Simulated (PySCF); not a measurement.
# Ge³⁺: atomic calculation

- system: Ge³⁺, configuration 1s2 2s2 2p6 3s2 3p6 3d10 4s1, multiplicity 2.
- method: unrestricted PBE0, aug-cc-pVDZ-DK, spin-free X2C-1e, Gaussian nucleus (PySCF)

**Key numbers**

| quantity | value |
| --- | --- |
| outcome | converged |
| total energy | −2096.2427 hartree |
| ⟨S²⟩ | 0.750 |
| SCF iterations | 5 |
| hardware | 1 CPU thread, shared host |
| CPU time | 0.55 s (integrals apart) |

**Input**
```python
from pyscf import gto, scf, dft, mp, cc
import basis_set_exchange as bse
mol = gto.M(atom="Ge 0 0 0", charge=3, spin=1, symmetry="D2h",
            basis=gto.basis.parse(bse.get_basis("aug-cc-pVDZ-DK", elements=["Ge"], fmt="nwchem")),
            nucmod="G")
mf = dft.UKS(mol, xc="PBE0").sfx2c1e()
mf.irrep_nelec = {'Ag': (6, 5), 'B1g': (1, 1), 'B2g': (1, 1), 'B3g': (1, 1), 'B1u': (2, 2), 'B2u': (2, 2), 'B3u': (2, 2)}
mf.kernel()
```

The script is an equivalent of what the driver set up; the driver started from orbitals of its own, so the log can be shorter than this script's would be, and it computed the properties (radii, ⟨L²⟩, response) afterwards. It held the occupations shell by shell, which the script's counts by irreducible representation don't always enforce.

**The program's output (extracts)**
```
damping factor = 0
level_shift factor = 0
DIIS = <class 'pyscf.scf.diis.CDIIS'>
diis_start_cycle = 1
diis_space = 10
diis_damp = 0
SCF conv_tol = 1e-09
SCF conv_tol_grad = None
number electrons alpha = 15  beta = 14
XC functionals = PBE0
    C. Adamo and V. Barone.,  J. Chem. Phys. 110, 6158 (1999)
    M. Ernzerhof and G. E. Scuseria.,  J. Chem. Phys. 110, 5029 (1999)
cycle= 1 E= -2096.24246018541  delta_E= -0.00319  |g|= 0.029  |ddm|= 0.379
cycle= 2 E= -2096.24266572668  delta_E= -0.000206  |g|= 0.00895  |ddm|= 0.0973
cycle= 3 E= -2096.24268752484  delta_E= -2.18e-05  |g|= 5.62e-05  |ddm|= 0.0129
cycle= 4 E= -2096.24268752738  delta_E= -2.54e-09  |g|= 4.8e-07  |ddm|= 0.000906
cycle= 5 E= -2096.24268752738  delta_E= -9.09e-13  |g|= 3.74e-08  |ddm|= 2.68e-06
converged SCF energy = -2096.24268752738  <S^2> = 0.75016697  2S+1 = 2.000167
```

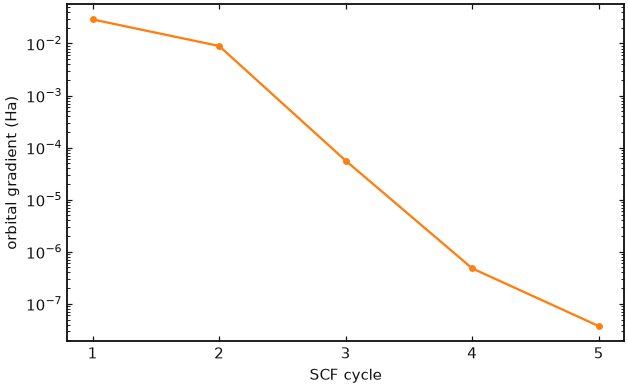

**Figure 1.** Convergence: orbital gradient against the SCF cycle. The residual falls at every step. It goes from 0.029 to 3.7×10⁻⁸ in 5 steps.

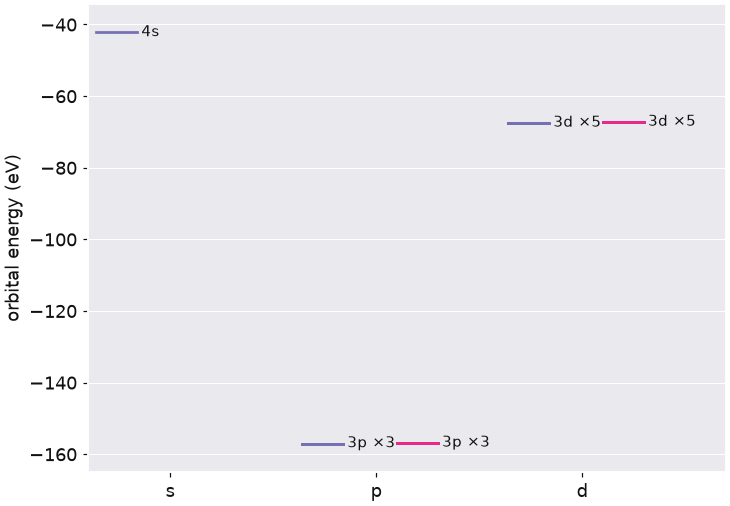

**Figure 2.** Orbital energies of the mean field, from the top down to −157.0 eV, by angular momentum, α spin at the left of each column and β at the right; ×n counts the orbitals under one label. The highest filled orbital is 4s α at −42.2 eV, the lowest empty one s β at −37.8 eV.
